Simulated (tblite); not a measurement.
**Run report: C$_{4}$H$_{8}$O, molecular dynamics**

The run: molecular dynamics of C$_{4}$H$_{8}$O (3-buten-1-ol). Method and program: GFN2-xTB Langevin dynamics, gas phase (tblite 0.8.0).

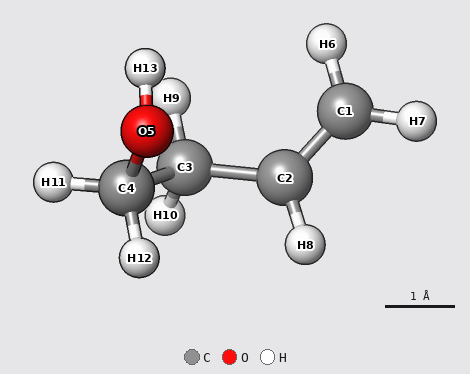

*The input geometry (ball-and-stick view, seen at a tilt; atoms are numbered from 1 in the order of the input).*

Bond lengths as drawn: C–C 1.32 to 1.53 Å, C–H 1.08 to 1.10 Å, C–O 1.41 Å and H–O 0.96 Å.

Input:
```
{"job": {"dt": 1.5, "steps": 8000, "equilibration": 400, "friction": 0.005, "h_mass": 4.0, "temperature": 250, "xc": "GFN2-xTB", "basis": "xTB", "kind": "md"}, "charge": 0, "multiplicity": 1}
C      1.843851     0.866242    -0.143963
C      1.031947    -0.014105     0.409365
C     -0.043921    -0.750625    -0.323708
C     -1.426680    -0.450837     0.270007
O     -1.750825     0.916884     0.247421
H      1.793759     1.105745    -1.194343
H      2.598896     1.381928     0.423854
H      1.099219    -0.232882     1.466593
H     -0.032657    -0.472442    -1.381206
H      0.129626    -1.827389    -0.250637
H     -2.188002    -1.033904    -0.271660
H     -1.456568    -0.738283     1.323729
H     -1.616197     1.251611    -0.646364
```

The first line tells a small driver script what to run in tblite; the rest is the geometry in Å.

Run on 1 CPU thread, shared host.

Command:
```bash
OMP_NUM_THREADS=1 python <driver script> task.json out
```

What the program printed:
```
t/fs     T/K   E - E0/eV
     0.0    235.3     0.0000
   525.0    223.6     0.2318
  1050.0    261.9     0.3568
  1575.0    192.6     0.3040
  2100.0    196.7     0.3080
  2625.0    203.3     0.3367
  3150.0    288.8     0.3500
  3675.0    186.8     0.3492
  4200.0    162.4     0.2750
  4725.0    238.4     0.3505
  5250.0    202.8     0.3198
  5775.0    354.3     0.5041
  6300.0    330.0     0.3522
  6825.0    287.9     0.6101
  7350.0    273.2     0.4140
  7875.0    207.6     0.3710
  8400.0    252.2     0.2971
  8925.0    235.5     0.2523
  9450.0    275.4     0.3175
  9975.0    285.9     0.4758
 10500.0    218.2     0.3606
 11025.0    323.4     0.4371
 11550.0    185.4     0.1706
 12075.0    159.9     0.4514
 12600.0    323.1     0.4087
```

Trajectory as extended XYZ (Å, eV, eV/Å), 8 of the 25 frames kept, from step=0 to step=8400:
```
13
Properties=species:S:1:pos:R:3:forces:R:3 step=0 time_fs=0.0 energy=-453.44196 temperature=235.3
C     1.8439    0.8662   -0.1440   -0.0010   0.0000   0.0010
C     1.0319   -0.0141    0.4094   -0.0010   0.0010   0.0000
C    -0.0439   -0.7506   -0.3237   -0.0010  -0.0010   0.0000
C    -1.4267   -0.4508    0.2700    0.0000   0.0010   0.0000
O    -1.7508    0.9169    0.2474    0.0000   0.0020  -0.0030
H     1.7938    1.1057   -1.1943   -0.0010   0.0010   0.0020
H     2.5989    1.3819    0.4239    0.0020   0.0000  -0.0010
H     1.0992   -0.2329    1.4666    0.0000  -0.0030  -0.0010
H    -0.0327   -0.4724   -1.3812    0.0000   0.0010   0.0010
H     0.1296   -1.8274   -0.2506   -0.0010  -0.0010   0.0010
H    -2.1880   -1.0339   -0.2717    0.0020  -0.0020   0.0020
H    -1.4566   -0.7383    1.3237    0.0010   0.0000  -0.0010
H    -1.6162    1.2516   -0.6464   -0.0010   0.0000  -0.0010
13
Properties=species:S:1:pos:R:3:forces:R:3 step=1050 time_fs=1575.0 energy=-453.13793 temperature=192.6
C     0.1659    0.9456   -0.9524    0.9680  -2.3530  -0.2460
C     1.2839    0.3521   -0.5040   -0.9320  -0.0980   0.0490
C     1.6398   -1.1418   -0.6157   -1.5340   1.1640  -0.7110
C     1.5106   -1.8427    0.7598    0.1350   2.0720   0.5950
O     0.2254   -1.8827    1.3770    0.9790  -0.0930  -0.9000
H    -0.5379    0.3426   -1.5334    0.1730   0.3820   0.1420
H    -0.0795    1.9558   -0.8088   -0.0570   0.8180   0.2050
H     1.9224    0.9368    0.1353    0.3860   0.0060  -0.0080
H     0.8997   -1.5713   -1.3519    0.7470   0.1100   0.6480
H     2.6604   -1.2602   -1.0235   -0.4830   0.0000   0.3820
H     1.9389   -2.7968    0.6030    0.3430  -1.3010   0.3260
H     2.0941   -1.2448    1.4939    0.0400  -0.4630  -0.3910
H    -0.2426   -2.5193    0.8468   -0.7660  -0.2450  -0.0910
13
Properties=species:S:1:pos:R:3:forces:R:3 step=2450 time_fs=3675.0 energy=-453.09280 temperature=186.8
C    -0.5189   -3.1654   -0.4902   -1.2280  -0.9620  -0.5620
C    -1.4280   -2.3302   -0.0297    0.4550   0.3700   0.3680
C    -1.0265   -1.1159    0.7254    0.9300   2.0640  -2.7830
C    -1.2234   -1.2717    2.1669    0.2290   0.2120   1.4340
O    -0.1063   -1.8412    2.7733    0.5130  -0.2020   0.9300
H     0.4808   -2.8170   -0.5811    0.6140  -0.4490   0.0960
H    -0.8600   -4.1553   -0.8588    0.7310   0.8760  -0.0020
H    -2.4686   -2.5186   -0.0365   -0.7860  -0.4480   0.0630
H     0.0600   -0.9355    0.5068   -0.6150  -0.0390   0.3440
H    -1.5193   -0.1603    0.3783    0.0290  -1.0040   0.0890
H    -1.2906   -0.3070    2.6641   -0.2280   0.2650   0.0940
H    -2.1267   -1.8319    2.3651   -0.4840  -0.3960   0.2570
H     0.2224   -2.6037    2.2966   -0.1600  -0.2880  -0.3280
13
Properties=species:S:1:pos:R:3:forces:R:3 step=3500 time_fs=5250.0 energy=-453.12212 temperature=202.8
C    -1.1839   -3.4941   -0.6685   -2.4870   0.0510   0.9230
C    -2.1855   -3.0120    0.1085    0.1790  -1.2730  -1.6130
C    -2.0440   -1.7628    0.8450    0.0660   1.3600   1.6420
C    -1.5796   -2.1499    2.2981    0.1690  -0.1510   0.6470
O    -0.2134   -2.5312    2.3245   -0.2600  -1.0680  -1.1980
H    -0.3126   -2.9203   -0.8225    0.6860   0.2760  -0.0920
H    -1.3180   -4.4077   -1.2289    0.2010   0.0470   0.1580
H    -3.1648   -3.5305    0.2611    1.0990   0.2200  -0.2690
H    -1.2409   -1.1325    0.4655    0.2080  -0.0950  -0.2220
H    -2.9362   -1.0772    0.8648    0.4580  -1.0490   0.1380
H    -1.6049   -1.2750    2.9981   -0.3450  -0.7330  -0.5460
H    -2.1250   -3.0569    2.7114   -0.1360   1.2270  -0.3590
H    -0.1543   -3.3396    1.7308    0.1620   1.1880   0.7910
13
Properties=species:S:1:pos:R:3:forces:R:3 step=4900 time_fs=7350.0 energy=-453.02795 temperature=273.2
C    -3.7406   -3.6170    2.9030    1.0950   0.3700  -0.5180
C    -2.8268   -2.8582    3.4896    0.3740  -0.2340  -0.6080
C    -1.3961   -2.8158    2.9150   -1.4140   1.7490   0.6450
C    -0.4051   -3.1664    3.9833    1.0670  -1.4780   1.4100
O    -0.7926   -4.3599    4.6600    2.1390  -1.1580  -1.0190
H    -3.5187   -4.1380    1.9735   -0.1230  -0.0400   0.4400
H    -4.7171   -3.6547    3.2722   -1.1750  -0.1730   0.2890
H    -3.1197   -2.2584    4.3630    0.5970  -0.3120  -0.3760
H    -1.3617   -3.4179    2.0274    0.2010  -0.6320  -0.0810
H    -1.2384   -1.7835    2.5770    0.1940   0.0450   0.0900
H     0.6119   -3.4783    3.6208   -0.7820   0.6720  -0.0910
H    -0.2694   -2.4820    4.8456   -0.1250   0.7070  -0.9560
H    -1.6190   -4.3074    5.0632   -2.0480   0.4840   0.7760
13
Properties=species:S:1:pos:R:3:forces:R:3 step=5950 time_fs=8925.0 energy=-453.18963 temperature=235.5
C    -4.8592   -4.3112    4.7399    0.4740  -0.1490  -0.2850
C    -4.0624   -3.9857    5.7461    0.1940   1.0810   0.0050
C    -3.4864   -2.5795    5.9724    0.5930  -1.3210  -1.1600
C    -1.9945   -2.4310    5.5124   -0.3500  -0.3360  -1.0000
O    -1.8195   -2.6870    4.1206   -0.0940   0.4050   0.6480
H    -5.1413   -3.5482    4.0325   -0.0240  -0.0520  -0.1690
H    -5.1419   -5.3337    4.4696   -0.0660   0.5530   0.5110
H    -3.8235   -4.6595    6.5292    0.3410  -0.7590   0.2890
H    -4.0887   -1.9188    5.3606    0.0210   0.4820   0.2870
H    -3.4228   -2.3599    7.0122   -0.5670   0.3780   0.7290
H    -1.6972   -1.4017    5.5965    0.1200   0.5320   0.4270
H    -1.2786   -3.0725    6.0453   -0.3720   0.0150   0.3300
H    -2.2003   -3.5476    4.0231   -0.2690  -0.8290  -0.6110
13
Properties=species:S:1:pos:R:3:forces:R:3 step=7350 time_fs=11025.0 energy=-453.00490 temperature=323.4
C    -0.5712   -3.3845    4.8915   -1.2980  -1.4210  -1.0190
C    -0.4912   -2.3238    5.6584    0.2390  -0.7570   0.7680
C    -0.3414   -0.9344    5.2682    0.0300   1.5500  -0.6910
C     1.1768   -0.6866    5.1820    1.3670  -0.4490   0.4780
O     1.8057   -1.6461    4.3566    0.7610   1.8070  -0.8950
H    -0.9602   -3.4048    3.8484    0.8290   0.4620   0.7740
H    -0.5440   -4.3998    5.3013    0.0470   0.4800   0.0210
H    -0.2869   -2.4327    6.7162    0.1220  -0.4020   0.1370
H    -0.7910   -0.6834    4.3005   -0.0270  -0.1170   0.1740
H    -0.7644   -0.3314    6.0697   -0.0450   0.4300  -0.2060
H     1.5844    0.2466    4.7228   -1.0320  -0.3160   0.4130
H     1.6156   -0.7456    6.2297   -0.3720   0.0330  -0.7520
H     1.6850   -2.5459    4.5731   -0.6190  -1.2990   0.7980
13
Properties=species:S:1:pos:R:3:forces:R:3 step=8400 time_fs=12600.0 energy=-453.03324 temperature=323.1
C     0.0688   -0.6873    3.8159   -0.1630   0.1370  -0.3410
C     0.8721   -0.2356    4.7628   -0.2640   1.8070  -2.9230
C     1.7429    0.9862    4.6588    0.7220  -1.1250   1.3140
C     2.9905    0.8001    5.5763    0.0820   0.7130  -1.0120
O     3.8194   -0.3136    5.3408    0.8420   0.5600   0.6130
H    -0.0325   -0.2406    2.8201    0.0760  -0.1390   0.6150
H    -0.5716   -1.5278    4.0327    0.0730  -0.0720  -0.2240
H     0.9481   -0.7224    5.6327    0.0640  -1.6760   3.1020
H     1.9782    1.1506    3.6424    0.4770   0.3780  -1.0340
H     1.2571    1.8464    5.0815   -0.5050   0.4350  -0.0110
H     3.6052    1.7464    5.5629   -0.2360  -0.7970  -0.2890
H     2.6494    0.6970    6.5833   -0.4690  -0.0430   0.9280
H     3.5471   -0.9070    4.6602   -0.6990  -0.1790  -0.7380
```

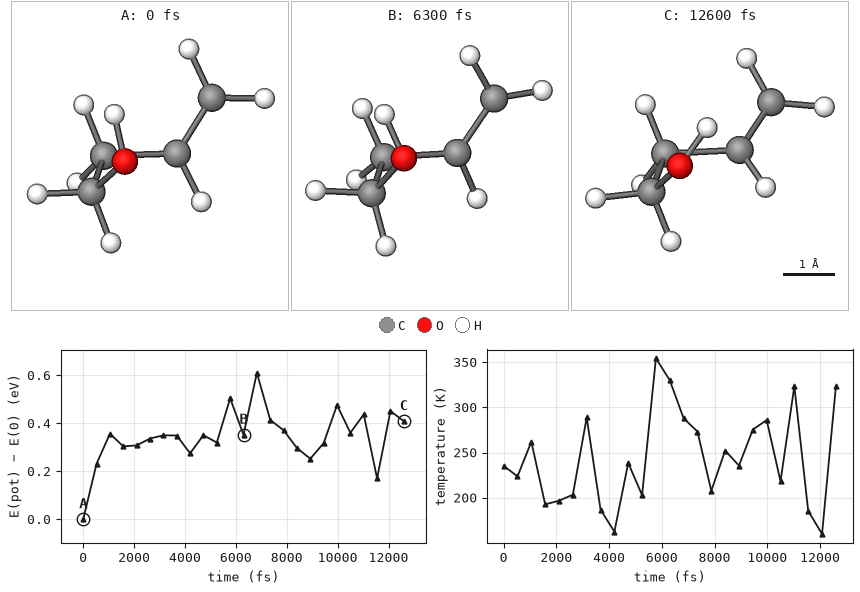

*Frames of the molecular dynamics (ball-and-stick, seen at a tilt) above the curves, on which the letters mark them.*

The trajectory kept here has 25 frames over 12600 fs. The temperature starts at 235 K, ranges from 160 to 354 K and averages 258 K over the second half. The potential energy ends 0.409 eV above its first value. After an unweighted best fit of the last frame on the first, the root-mean-square displacement is 0.37 Å, and H8 has moved furthest (0.76 Å).

Key numbers:

```json
{"quantity": "outcome", "value": "finished"}
{"quantity": "mean temperature over the second half", "value": "258 K"}
{"quantity": "trajectory", "value": "25 frames kept, 12600 fs"}
{"quantity": "wall time", "value": "31 s"}
{"quantity": "peak memory", "value": "0.33 GiB"}
```

Hardware used: one thread of Arm Neoverse V1. The machine was shared with other jobs.
